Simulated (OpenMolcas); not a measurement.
# C8H10 (o-xylene) at FNO-MP2/ANO-S-VDZ (RICD fitting, virtual fraction 0.8)

What is the energy change on altering one bond length of C8H10 (o-xylene) at FNO-MP2/ANO-S-VDZ (RICD fitting, virtual fraction 0.8)? 

Program for the calculation: OpenMolcas 26.06.

### Step 1. Starting point

The species is C8H10 (18 atoms), meant as a singlet with charge 0. As SMILES, `Cc1ccccc1C`. Geometry: relaxed at GFN2-xTB.

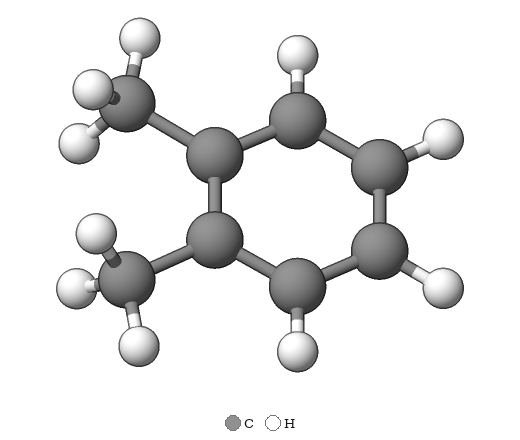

Viewed from a chosen angle; carbon grey, hydrogen white.

### Step 2. The energy at FNO-MP2/ANO-S-VDZ (RICD fitting, virtual fraction 0.8)

geom.xyz reads:

```xyz
18

C      1.219600    -1.641930     0.495700
C      0.618440    -0.389800    -0.066960
C      1.318890     0.366400    -0.996170
C      0.782810     1.526200    -1.526720
C     -0.473970     1.943040    -1.127860
C     -1.180270     1.197350    -0.200950
C     -0.650600     0.033490     0.338630
C     -1.433030    -0.758640     1.341430
H      2.184660    -1.845370     0.038160
H      1.360690    -1.548680     1.572620
H      0.565420    -2.495450     0.320840
H      2.301250     0.040820    -1.309640
H      1.344770     2.100980    -2.248150
H     -0.904490     2.845890    -1.535800
H     -2.162790     1.524040     0.110260
H     -2.378210    -0.270730     1.565200
H     -0.871020    -0.868850     2.268350
H     -1.642150    -1.758740     0.961080
```

job.inp reads:

```
* C8H10 FNO-MP2
&GATEWAY
Coord=geom.xyz
Basis=ANO-S-VDZ
Group=NoSym
RICD
&SEWARD
&SCF
PrOrbitals=1 1
&MBPT2
FNOMP2=0.8
DoMP2
Frozen=8
```

Command:

```console
$ export MOLCAS_MEM=1860
$ pymolcas job.inp > job.log
```

The program printed:

```text
--- Start Module: gateway ---
[...]
--- Stop Module: gateway /rc=_RC_ALL_IS_WELL_ ---
[...]
      Basis functions           92
[...]
--- Start Module: scf ---
[...]
       Convergence after  11 Iterations
[...]
::    Total SCF energy                               -308.6808199115
[...]
      Total spin, S                                     0.0000000000
[...]
      Total electronic charge=   58.000000
      Total            charge=   -0.000000
[...]
      Dipole Moment (debye):
      Origin of the operator (angstrom)=    0.0209    0.2359   -0.1806
                   X= -5.1189E-02               Y= -5.8144E-01               Z=  4.4737E-01           Total=  7.3542E-01
      Quadrupole Moment (debye*angstrom):
[...]
--- Stop Module: scf /rc=_RC_ALL_IS_WELL_ ---
[...]
--- Start Module: mbpt2 ---
[...]
WARNING!
Default frozen orbitals as non valence orbitals is overwritten by user input.
Default values:   8
[...]
       Reference weight ( Cref**2 )         =        0.78385
::    Total MBPT2 energy                             -309.3114036292
[...]
--- Stop Module: mbpt2 /rc=_RC_ALL_IS_WELL_ ---
[...]
```

Run time: 4.2 s. Hardware: 1 thread of Arm Neoverse V1, shared host; peak memory 0.082 GiB.

### Step 3. The distorted shape

geom.xyz reads:

```xyz
18

C      0.737111    -1.540219     0.724450
C      0.135951    -0.288089     0.161790
C      0.836401     0.468111    -0.767420
C      0.300321     1.627911    -1.297970
C     -0.956459     2.044751    -0.899110
C     -1.662759     1.299061     0.027800
C     -1.133089     0.135201     0.567380
C     -1.915519    -0.656929     1.570180
H      2.184660    -1.845370     0.038160
H      0.878201    -1.446969     1.801370
H      0.082931    -2.393739     0.549590
H      1.818761     0.142531    -1.080890
H      0.862281     2.202691    -2.019400
H     -1.386979     2.947601    -1.307050
H     -2.645279     1.625751     0.339010
H     -2.860699    -0.169019     1.793950
H     -1.353509    -0.767139     2.497100
H     -2.124639    -1.657029     1.189830
```

job.inp reads:

```
* C8H10 FNO-MP2
>>> EXPORT MOLCAS_PRINT=2

&GATEWAY
 Coord=geom.xyz
 Basis=ANO-S-VDZ
 Group=NoSym
 RICD

&SEWARD

&SCF
 PrOrbitals=1 1

&MBPT2
 FNOMP2=0.8
 DoMP2
 Frozen=8
```

Command:

```console
$ export MOLCAS_MEM=1860
$ pymolcas job.inp > job.log
```

The program printed:

```text
--- Start Module: gateway ---
[...]
--- Stop Module: gateway /rc=_RC_ALL_IS_WELL_ ---
[...]
      Basis functions           92
[...]
--- Start Module: scf ---
[...]
       Convergence after  13 Iterations
[...]
::    Total SCF energy                               -308.5963852182
[...]
      Total spin, S                                     0.0000000000
[...]
      Total electronic charge=   58.000000
      Total            charge=   -0.000000
[...]
      Dipole Moment (debye):
      Origin of the operator (angstrom)=   -0.4570    0.3366    0.0460
                   X= -8.3600E-01               Y= -1.2702E-01               Z=  5.9875E-01           Total=  1.0361E+00
      Quadrupole Moment (debye*angstrom):
[...]
--- Stop Module: scf /rc=_RC_ALL_IS_WELL_ ---
[...]
--- Start Module: mbpt2 ---
[...]
WARNING!
Default frozen orbitals as non valence orbitals is overwritten by user input.
Default values:   8
[...]
       Reference weight ( Cref**2 )         =        0.77510
::    Total MBPT2 energy                             -309.2411626999
[...]
--- Stop Module: mbpt2 /rc=_RC_ALL_IS_WELL_ ---
[...]
```

Wall time 4.5 s (1 thread of Arm Neoverse V1, shared host); peak memory 0.082 GiB.

### Step 4. Summary of results

At FNO-MP2/ANO-S-VDZ (RICD fitting, virtual fraction 0.8), 8 core orbitals frozen:

| quantity | value |
| --- | --- |
| first shape: total energy | -309.31140 Eh |
| first shape: dipole moment (mean-field density) | 0.74 D |
| first shape: HOMO energy (Hartree–Fock orbitals) | -8.89 eV |
| first shape: LUMO energy (Hartree–Fock orbitals) | 3.24 eV |
| first shape: HOMO–LUMO gap (Hartree–Fock orbitals) | 12.12 eV |
| first shape: correlation energy (8 core orbitals frozen) | -630.6 mEh |
| distorted shape: total energy | -309.24116 Eh |
| distorted shape: dipole moment (mean-field density) | 1.04 D |
| distorted shape: HOMO energy (Hartree–Fock orbitals) | -9.05 eV |
| distorted shape: LUMO energy (Hartree–Fock orbitals) | 2.92 eV |
| distorted shape: HOMO–LUMO gap (Hartree–Fock orbitals) | 11.97 eV |
| distorted shape: correlation energy (8 core orbitals frozen) | -644.8 mEh |
| energy change with the C1–H9 bond stretched from 1.087 to 1.631 Å | 1.911 eV |

In words: With the C1–H9 bond stretched from 1.087 to 1.631 Å the energy rises by 1.91 eV (184 kJ/mol). The first shape isn't relaxed at this level, so the change isn't measured from a minimum. Mulliken charges (first shape) of the mean-field density run from -0.45 on C8 to +0.26 on H12; they depend strongly on the basis.
